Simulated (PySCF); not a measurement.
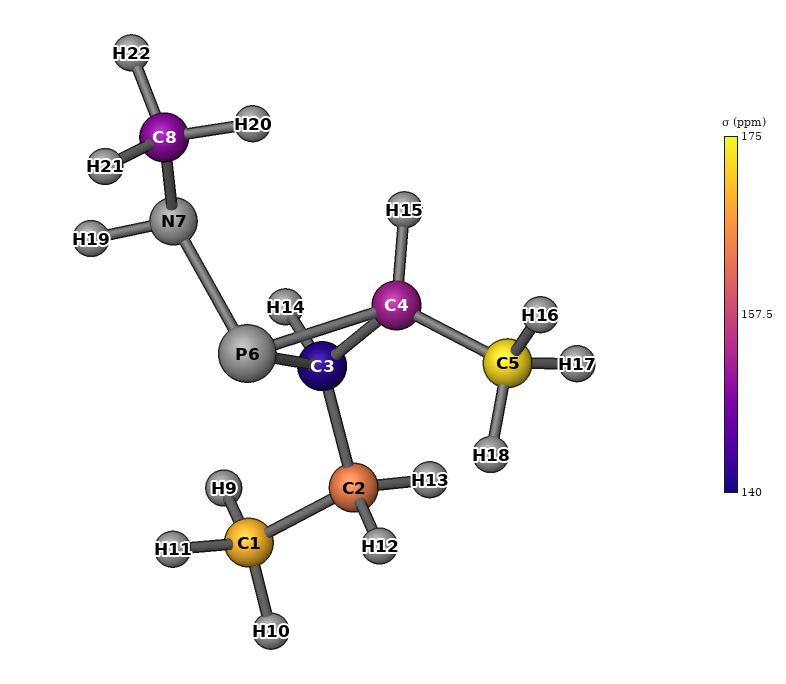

Atoms are coloured by their isotropic NMR shieldings (C only, the others grey). The computed structure is the end point of a GFN2-xTB optimisation. No frequency run is at hand to confirm it as a minimum. Level of theory: GIAO PBE0/pcSseg-1 NMR shielding, non-relativistic, gas phase (PySCF 2.14.0).

### Which C atom is the most shielded (lowest chemical shift)?

C5 (172.6 ppm).

### Which C atom is the least shielded (highest chemical shift)?

C3 (141.6 ppm).

### How wide is the range of C shifts?

31.0 ppm.

Give the isotropic NMR shieldings of the C atoms atom by atom.

| atom | σ (ppm) |
| --- | --- |
| C1 | 169.5 |
| C2 | 164.1 |
| C3 | 141.6 |
| C4 | 153.1 |
| C5 | 172.6 |
| C8 | 150.5 |

The geometry is semi-empirical. Around P such bond lengths and angles can be off by a tenth of an ångström or more and by several degrees, and values that hang on the shape move with them.

Run time: the PBE0/pcSseg-1 NMR shielding run behind this (22 atoms in its input) took 63 s of wall time on one thread of Arm Neoverse N1, with a peak memory of 1 GiB. The host was shared, so the time is rough.
